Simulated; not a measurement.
**Thickness series of a CoSi2/CaF2/CoSi2 junction**

How fast does the current through CoSi2/CaF2/CoSi2 fall with each added layer? Both electrodes are CoSi2 fluorite(111) turned by 180 degrees (type B); the barrier is CaF2 fluorite(111) (whole trilayers). In the first transport cell, after relaxation, the nearest pair of electrode and barrier is Si–F at 2.73 Å, along the normal, too long for a bond, at the lower face and Si–F at 2.73 Å, along the normal, too long for a bond, at the upper one. A gap without bonds adds to the barrier. All share a net of side 3.79 Å, which strains the lower electrode by +0.0 % and the barrier by -2.7 %, against typed lattice constants near PBE's. The first steps treat the bulk electrodes alone.

Method: PBE DFT, plane waves, PAW files, in the first sound run; inputs show where later runs differ.

## 1. Starting point

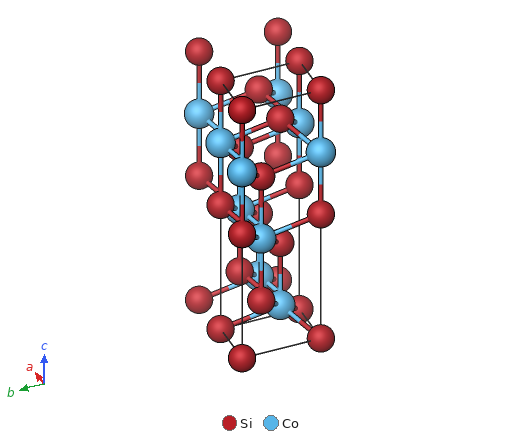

Start, viewed from a free direction; silicon red, cobalt blue. 2×1×1 cells are drawn. Bonds to atoms that aren't drawn are left out. Some periodic images of atoms are drawn too.

## 2. Layer spacing of the electrode

The electrode is held to the junction's net and relaxed along the normal; its spacing is used for the ideal lead layers.

input.yaml reads:

```yaml
crystal:
  lattice:
    - [3.79, 0.0, 0.0]
    - [-1.895, 3.2822362803, 0.0]
    - [0.0, 0.0, 9.283950671]
  atoms:
    - { symbol: Si, position: [0.0, 0.0, 0.0] }
    - { symbol: Co, position: [0.6666666667, 0.3333333333, 0.0833333333] }
    - { symbol: Si, position: [0.3333333333, 0.6666666667, 0.1666666667] }
    - { symbol: Si, position: [0.6666666667, 0.3333333333, 0.3333333333] }
    - { symbol: Co, position: [0.3333333333, 0.6666666667, 0.4166666667] }
    - { symbol: Si, position: [0.0, 0.0, 0.5] }
    - { symbol: Si, position: [0.3333333333, 0.6666666667, 0.6666666667] }
    - { symbol: Co, position: [0.0, 0.0, 0.75] }
    - { symbol: Si, position: [0.6666666667, 0.3333333333, 0.8333333333] }
kpoints:
  mp_grid: { grid: [12, 12, 3] }
scf:
  occupations: { method: fermi_dirac, width: 0.1 }
  max_iter: 150
hamiltonian:
  xc: pbe
relax:
  f_tol: 0.01
  max_steps: 40
  cell: { fix: [a, b, angles] }
```

The run is started by

```bash
$ dft run input.yaml --threads 8 --pin off --max-ram 24576MiB --backend cpu --events-out ev --progress --plain --runs-dir out
```

Numbers of over 12 decimals in the logs are rounded to 6 here.

The log of the run:

```text
Engine: dft, aarch64-unknown-linux-gnu
Pseudopotentials: kind: paw
Pseudopotential: Si, paw, valence charge 4, recommended cutoff 420 eV (normal), Si.paw
Pseudopotential: Co, paw, valence charge 17, recommended cutoff 420 eV (normal), Co.paw
Functional definition: PBE
  parameter kappa = 0.804
  parameter beta = 0.066725
  exchange = pbe_x(kappa = kappa, mu = beta*pi^2/3)
  correlation = pbe_c(beta = beta)
Crystal: 9 atoms, lattice volume = 115.489 Å³
Basis set: ecut = 420 eV, 2263 PW (Γ), exchange–correlation on 54×54×128 points (8 copies of the dense FFT grid, shifted against one another)
Bands: 47, of which v1, the nominal top of the filled ones, is band 38 counted from 1 (37 counted from 0)
Symmetry: 36 space group operations
Space group: R-3m (ITA 166), of the structure as read, at distance tolerance 4.9e-5 Å
k-points: 50 of 432
Non-local potential: Si, projectors of the file, l = 0: 2, l = 1: 2, l = 2: 2
Non-local potential: Co, projectors of the file, l = 0: 3, l = 1: 2, l = 2: 3, l = 3: 1
PAW form: soft (Blöchl's): semilocal exchange-correlation on the pseudo side does not see the compensation charge
PAW one-centre angular grid: Si, 110 points (default); XC on 64 Gauss nodes
PAW one-centre angular grid: Co, 590 points (default); XC on 64 Gauss nodes
Initial density: superposition of atomic densities (neutral atoms: chi_scale 0, normalization atom), corrected by the library's trained network
Initial wavefunctions: pseudopotential atomic-orbital guess
Functional: x = pbe(κ = 0.804, μ = 0.219515), c = pbe(β = 0.066725)
SCF iter   1: F=—  HF=-19197.599360 eV  |F-HF|=—  |Δ(HF+E_count)|=         —  Δρ=5.14e-3  dr2=3.20e-2  ethr=1.77e-3  ⟨swp⟩=7.2  Hψ=9819  notcnv=0  defer=5
preconditioner: auto → Kerker (q_TF=auto, 2.539 Å⁻¹)  [metal: Δε(μ)=0.034 eV  Ē_g=7.159 eV  σ=0.100 eV  W_gap=0.08  n_scr=36 (ndim 8)  ℏωp=24.7 eV  f_vac=0.003  D(μ)=2.88/eV (n_scr^D=24)]
SCF iter   2: F=—  HF=-19197.598567 eV  |F-HF|=—  |Δ(HF+E_count)|=   7.93e-4  Δρ=3.70e-3  dr2=1.84e-2  ethr=4.27e-5  ⟨swp⟩=1.8  Hψ=3257  notcnv=0  defer=7
SCF iter   3: F=—  HF=-19197.599733 eV  |F-HF|=—  |Δ(HF+E_count)|=   1.17e-3  Δρ=5.10e-3  dr2=1.98e-2  ethr=2.45e-5  ⟨swp⟩=2.0  Hψ=3289  notcnv=0  defer=9
SCF iter   4: F=—  HF=-19197.598310 eV  |F-HF|=—  |Δ(HF+E_count)|=   1.42e-3  Δρ=2.27e-3  dr2=4.23e-3  ethr=2.45e-5  ⟨swp⟩=1.0  Hψ=2295  notcnv=0  defer=9
SCF iter   5: F=—  HF=-19197.598059 eV  |F-HF|=—  |Δ(HF+E_count)|=   2.51e-4  Δρ=1.00e-3  dr2=8.12e-4  ethr=5.63e-6  ⟨swp⟩=1.0  Hψ=2295  notcnv=0  defer=9
SCF iter   6: F=—  HF=-19197.598008 eV  |F-HF|=—  |Δ(HF+E_count)|=   5.14e-5  Δρ=1.72e-4  dr2=2.54e-5  ethr=1.08e-6  ⟨swp⟩=1.9  Hψ=2653  notcnv=0  defer=9
SCF iter   7: F=—  HF=-19197.597964 eV  |F-HF|=—  |Δ(HF+E_count)|=   4.37e-5  Δρ=5.28e-5  dr2=2.54e-6  ethr=3.39e-8  ⟨swp⟩=2.2  Hψ=3289  notcnv=0  defer=9
SCF iter   8: F=-19197.597964 eV  HF=-19197.597964 eV  |F-HF|=6.46e-8  |Δ(HF+E_count)|=   5.60e-8  Δρ=9.54e-6  dr2=7.22e-8  ethr=1.33e-10  ⟨swp⟩=3.5  Hψ=9910  notcnv=0
SCF 1 converged in 8 iterations: F = -19197.597964 eV  dr2 = 7.22e-8
  greatest PAW one-centre occupation: 1.000 electrons in one spin orbital (limit 2), on the Co atom at site 7 (counted from 0), in its partial waves of l = 0
relax step   1: F+E_penalty+E_count = -19197.59796371 eV  Δ(F+E_penalty+E_count) = +0.000e0 eV  max|allowed force component| = 1.347e-2 eV/Å  Δτ_max = 0.0000 Å  P = +0.036 GPa  Ω = 115.489 Å³  fix = [a, b, alpha, beta, gamma]  reactions: a +0.157, b +0.157 GPa  (8 SCF iters, dr2 threshold 1.00e-7 eV, accepted)
Crystal: 9 atoms, lattice volume = 115.427 Å³
Initial density: handed on by an earlier stage of this run
Initial wavefunctions: those handed on with the density
iter 1 solved again at ethr=5.57e-9 eV; its pass at ethr=3.10e-3 eV (dr2=4.18e-6 eV) is discarded
SCF iter   1: F=—  HF=-19197.598145 eV  |F-HF|=—  |Δ(HF+E_count)|=         —  Δρ=9.10e-5  dr2=4.55e-6  ethr=5.57e-9  ⟨swp⟩=3.3  Hψ=11513  notcnv=0
preconditioner: auto → Kerker (q_TF=auto, 2.539 Å⁻¹)  [metal: Δε(μ)=0.028 eV  Ē_g=7.172 eV  σ=0.100 eV  W_gap=0.07  n_scr=36 (ndim 8)  ℏωp=24.7 eV  f_vac=0.000  D(μ)=2.85/eV (n_scr^D=24)]
SCF iter   2: F=—  HF=-19197.598101 eV  |F-HF|=—  |Δ(HF+E_count)|=   4.45e-5  Δρ=4.98e-5  dr2=1.94e-6  ethr=5.57e-9  ⟨swp⟩=1.0  Hψ=2352  notcnv=0
SCF iter   3: F=—  HF=-19197.598100 eV  |F-HF|=—  |Δ(HF+E_count)|=   1.55e-7  Δρ=1.18e-5  dr2=2.03e-7  ethr=2.58e-9  ⟨swp⟩=1.2  Hψ=2604  notcnv=0
iter 4 did not close the SCF: its close was put off for the readings that it lacked (scf_convergence_deferred on its scf_iter line)
SCF iter   4: F=-19197.598100 eV  HF=-19197.598100 eV  |F-HF|=1.78e-8  |Δ(HF+E_count)|=   5.86e-9  Δρ=5.19e-6  dr2=3.85e-8  ethr=2.71e-10  ⟨swp⟩=2.3  Hψ=3483  notcnv=0
iter 5 did not close the SCF: its close was put off for the readings that it lacked (scf_convergence_deferred on its scf_iter line)
SCF iter   5: F=-19197.598100 eV  HF=-19197.598100 eV  |F-HF|=2.29e-9  |Δ(HF+E_count)|=   7.07e-9  Δρ=3.14e-6  dr2=9.51e-9  ethr=5.14e-11  ⟨swp⟩=2.0  Hψ=3290  notcnv=0
SCF iter   6: F=-19197.598100 eV  HF=-19197.598100 eV  |F-HF|=1.16e-10  |Δ(HF+E_count)|=   1.98e-9  Δρ=8.96e-7  dr2=6.44e-10  ethr=1.27e-11  ⟨swp⟩=2.0  Hψ=6844  notcnv=0
SCF 2 converged in 6 iterations: F = -19197.598100 eV  dr2 = 6.44e-10
relax step   2: F+E_penalty+E_count = -19197.59810050 eV  Δ(F+E_penalty+E_count) = -1.368e-4 eV  max|allowed force component| = 9.292e-3 eV/Å  Δτ_max = 0.0008 Å  P = +0.133 GPa  Ω = 115.427 Å³  energy of the carried Pulay correction = +2.742e-5 eV  fix = [a, b, alpha, beta, gamma]  reactions: a +0.232, b +0.232 GPa  (6 SCF iters, dr2 threshold 1.07e-7 eV, accepted)
Crystal: 9 atoms, lattice volume = 115.377 Å³
iter 1 solved again at ethr=8.70e-9 eV; its pass at ethr=3.10e-3 eV (dr2=6.53e-6 eV) is discarded
SCF iter   1: F=—  HF=-19197.598209 eV  |F-HF|=—  |Δ(HF+E_count)|=         —  Δρ=9.63e-5  dr2=6.53e-6  ethr=8.70e-9  ⟨swp⟩=2.6  Hψ=10463  notcnv=0
preconditioner: auto → Kerker (q_TF=auto, 2.539 Å⁻¹)  [metal: Δε(μ)=0.030 eV  Ē_g=7.175 eV  σ=0.100 eV  W_gap=0.07  n_scr=36 (ndim 8)  ℏωp=24.7 eV  f_vac=0.000  D(μ)=2.85/eV (n_scr^D=24)]
SCF iter   2: F=—  HF=-19197.598164 eV  |F-HF|=—  |Δ(HF+E_count)|=   4.49e-5  Δρ=5.52e-5  dr2=2.76e-6  ethr=8.70e-9  ⟨swp⟩=1.0  Hψ=2350  notcnv=0
SCF iter   3: F=—  HF=-19197.598164 eV  |F-HF|=—  |Δ(HF+E_count)|=   3.83e-7  Δρ=1.20e-5  dr2=1.52e-7  ethr=3.68e-9  ⟨swp⟩=2.3  Hψ=3367  notcnv=0
SCF iter   4: F=—  HF=-19197.598164 eV  |F-HF|=—  |Δ(HF+E_count)|=   1.20e-8  Δρ=4.22e-6  dr2=2.97e-8  ethr=2.02e-10  ⟨swp⟩=2.1  Hψ=3562  notcnv=0
iter 5 did not close the SCF: its close was put off for the readings that it lacked (scf_convergence_deferred on its scf_iter line)
SCF iter   5: F=-19197.598164 eV  HF=-19197.598164 eV  |F-HF|=5.46e-10  |Δ(HF+E_count)|=   7.18e-9  Δρ=2.64e-6  dr2=7.15e-9  ethr=3.97e-11  ⟨swp⟩=2.0  Hψ=3262  notcnv=0
SCF iter   6: F=-19197.598164 eV  HF=-19197.598164 eV  |F-HF|=4.73e-11  |Δ(HF+E_count)|=   1.93e-9  Δρ=7.43e-7  dr2=6.09e-10  ethr=9.53e-12  ⟨swp⟩=2.5  Hψ=7718  notcnv=0
SCF 3 converged in 6 iterations: F = -19197.598164 eV  dr2 = 6.09e-10
relax step   3: F+E_penalty+E_count = -19197.59816391 eV  Δ(F+E_penalty+E_count) = -6.342e-5 eV  max|allowed force component| = 1.409e-3 eV/Å  Δτ_max = 0.0011 Å  P = +0.211 GPa  Ω = 115.377 Å³  energy of the carried Pulay correction = +4.952e-5 eV  fix = [a, b, alpha, beta, gamma]  reactions: a +0.308, b +0.308 GPa  (6 SCF iters, dr2 threshold 1.05e-8 eV, accepted)
Initial wavefunctions: pseudopotential atomic-orbital guess (no wavefunctions were taken with the density)
iter 1 solved again at ethr=4.41e-6 eV; its pass at ethr=3.10e-3 eV (dr2=3.30e-3 eV) is discarded
SCF iter   1: F=—  HF=-19197.598175 eV  |F-HF|=—  |Δ(HF+E_count)|=         —  Δρ=4.41e-6  dr2=4.11e-9  ethr=4.41e-6  ⟨swp⟩=2.9  Hψ=14659  notcnv=0
eigensolver tolerance schedule: the retry pair's looser diagonalisation over-reported the residual by 803901.53 of it (diagonalisation noise at an unbounded share of the residual, at the tolerance the schedule requests for it); recorded, not acted on — ethr = c·dr2/N_el stays at c = 1.0e-1
preconditioner: auto → Kerker (q_TF=auto, 2.539 Å⁻¹)  [metal: Δε(μ)=0.029 eV  Ē_g=7.175 eV  σ=0.100 eV  W_gap=0.07  n_scr=36 (ndim 8)  ℏωp=24.7 eV  f_vac=0.000  D(μ)=2.85/eV (n_scr^D=24)]
SCF iter   2: F=—  HF=-19197.598124 eV  |F-HF|=—  |Δ(HF+E_count)|=   5.02e-5  Δρ=1.77e-6  dr2=1.70e-9  ethr=5.48e-12  ⟨swp⟩=4.0  Hψ=6975  notcnv=0
SCF iter   3: F=—  HF=-19197.598124 eV  |F-HF|=—  |Δ(HF+E_count)|=  7.64e-11  Δρ=8.33e-7  dr2=6.67e-10  ethr=2.27e-12  ⟨swp⟩=2.0  Hψ=4217  notcnv=0
SCF iter   4: F=—  HF=-19197.598124 eV  |F-HF|=—  |Δ(HF+E_count)|=  6.55e-11  Δρ=4.80e-7  dr2=1.67e-10  ethr=1.00e-12  ⟨swp⟩=2.1  Hψ=3198  notcnv=0
iter 5 did not close the SCF: its close was put off for the readings that it lacked (scf_convergence_deferred on its scf_iter line)
SCF iter   5: F=-19197.598124 eV  HF=-19197.598124 eV  |F-HF|=1.82e-11  |Δ(HF+E_count)|=  3.64e-12  Δρ=1.71e-7  dr2=3.81e-11  ethr=1.00e-12  ⟨swp⟩=1.0  Hψ=2350  notcnv=0
iter 6 did not close the SCF: its close was put off for the readings that it lacked (scf_convergence_deferred on its scf_iter line)
SCF iter   6: F=-19197.598124 eV  HF=-19197.598124 eV  |F-HF|=1.09e-11  |Δ(HF+E_count)|=  1.82e-11  Δρ=1.10e-7  dr2=1.04e-11  ethr=1.00e-12  ⟨swp⟩=1.0  Hψ=2350  notcnv=0
iter 7 did not close the SCF: its close was put off for the readings that it lacked (scf_convergence_deferred on its scf_iter line)
SCF iter   7: F=-19197.598124 eV  HF=-19197.598124 eV  |F-HF|=1.09e-11  |Δ(HF+E_count)|=    0.00e0  Δρ=4.08e-8  dr2=1.55e-12  ethr=1.00e-12  ⟨swp⟩=1.0  Hψ=2350  notcnv=0
iter 8 did not close the SCF: its close was put off for the readings that it lacked (scf_convergence_deferred on its scf_iter line)
SCF iter   8: F=-19197.598124 eV  HF=-19197.598124 eV  |F-HF|=3.64e-12  |Δ(HF+E_count)|=  3.64e-12  Δρ=1.51e-8  dr2=1.99e-13  ethr=1.00e-12  ⟨swp⟩=1.0  Hψ=2350  notcnv=0
SCF iter   9: F=-19197.598124 eV  HF=-19197.598124 eV  |F-HF|=0.00e0  |Δ(HF+E_count)|=  3.64e-12  Δρ=4.78e-9  dr2=1.87e-14  ethr=1.00e-12  ⟨swp⟩=1.0  Hψ=4901  notcnv=0
SCF 4 converged in 9 iterations: F = -19197.598124 eV  dr2 = 1.87e-14
relax step   4: F+E_penalty+E_count = -19197.59812448 eV  Δ(F+E_penalty+E_count) = +3.944e-5 eV  max|allowed force component| = 1.413e-3 eV/Å  Δτ_max = 0.0000 Å  P = +0.211 GPa  Ω = 115.377 Å³  fix = [a, b, alpha, beta, gamma]  reactions: a +0.308, b +0.308 GPa  stress off target by 1.65e-2 GPa on what of the cell is left free  SCF on the basis re-selected at this cell (its energy is not comparable with the rows above)  (9 SCF iters)
basis re-selected at this cell: Δ(F+E_penalty+E_count) = +3.944e-5 eV, ΔP = -0.001 GPa vs the last step (what re-selecting the basis moved, of the pressure what is left beyond the Pulay correction that the steps carried, after the strain that the cell walked since its last selection, with what the two solves' SCF thresholds leave and, on support functions, any second-order correction that the steps lacked; it is no m [...]
SCF converged after 9 iterations
Free energy (F): -19197.598124 eV
Harris-Foulkes:  -19197.598124 eV  (|F-HF|=0.00e0)
Internal energy: -19197.500720 eV  (E = F + TS)
E sigma→0 (E₀):  -19197.549422 eV
Entropy (-TS):   -0.097404 eV (-10.823 meV/atom)
Fermi energy:    12.858932 eV
--- Per-component energies (eV) ---
  E_band       = -853.648307
  E_kinetic    = 1642.316520
  E_local      = -12292.666121  (includes V_loc(G=0)·N_el)
  E_nonlocal   = 1503.684763
  E_hartree    = 5348.254374
  E_xc         = -822.203579
  E_vxc        = -915.638002  (∫ρ·V_xc dr)
  E_paw        = -7624.287514  (= ΣΔE_a)
  E_vpaw       = -1487.854680  (= ΣTr[D̂ρ^β])
  E_aug_tail   = 0.000468  (compensation charges beyond the density's cutoff)
  E_ewald      = -6952.599630
  E_smearing   = -0.097404  (= −TS)
  E_closure    = -0.000000  (closes the sum)
  Σ components = -19197.598124   (vs F -19197.598124, Δ=0.00e0)
--- Forces (eV/Å), atoms counted from 1 ---
  atom   1  Si    -0.00000000     0.00000000     0.00141315
  atom   2  Co    -0.00000000    -0.00000000    -0.00000000
  atom   3  Si     0.00000000    -0.00000000    -0.00141315
  atom   4  Si    -0.00000000     0.00000000     0.00141315
  atom   5  Co    -0.00000000    -0.00000000     0.00000000
  atom   6  Si    -0.00000000    -0.00000000    -0.00141315
  atom   7  Si    -0.00000000     0.00000000     0.00141315
  atom   8  Co    -0.00000000     0.00000000     0.00000000
  atom   9  Si     0.00000000    -0.00000000    -0.00141315
  max |Σ_I F_I| component: 6.17e-17 eV/Å
--- Stress (GPa, compression-positive) ---
        0.307715      -0.000000       0.000000
       -0.000000       0.307715       0.000000
       -0.000000       0.000000       0.016473
  P = ⅓ Tr σ = 0.2106 GPa (2.106 kbar)
--- Relaxed structure (3 steps of the walk, 3 accepted, 1 SCFs on fresh bases) ---
  F+E_penalty+E_count = -19197.59812448 eV   max|allowed force component| = 1.413e-3 eV/Å   (the final SCF, on the basis selected at the relaxed cell)
  cell:  # Å, volume = 115.3769 Å³
    - [3.790000, 0, 0.0]
    - [-1.895000, 3.282236, 0.0]
    - [0.0, 0.0, 9.274915]
  atoms:
    - { symbol: Si, position: [0, 0, 0.000203447] }
    - { symbol: Co, position: [0.666667, 0.333333, 0.083333] }
    - { symbol: Si, position: [0.333333, 0.666667, 0.166463] }
    - { symbol: Si, position: [0.666667, 0.333333, 0.333537] }
    - { symbol: Co, position: [0.333333, 0.666667, 0.416667] }
    - { symbol: Si, position: [0, 0, 0.499797] }
    - { symbol: Si, position: [0.333333, 0.666667, 0.666870] }
    - { symbol: Co, position: [0, 0, 0.750000] }
    - { symbol: Si, position: [0.666667, 0.333333, 0.833130] }
```

Wall time 8 s (8 threads of Arm Neoverse V2, shared host); peak memory 0.72 GiB.

This run has no spin polarisation, although Co can carry a moment.

Little changed from the start: no atom moved by 0.005 Å and no cell edge by 0.1 %.

Numbers from this step:

```
free energy  : -19197.5981 eV
Fermi energy : 12.86 eV
pressure     : 0.2106 GPa
```

(Part 1 of 6 ends here.)

[Logs are printed without paths, hosts, clocks, repeated set-up lines and the standing remarks that a program may print on its own settings, such as how far it seeks lower states.]

[Hosts, paths, dates, database ids (printed as entryN), source tags and the programs' standing remarks are cut or masked in the printed files.]
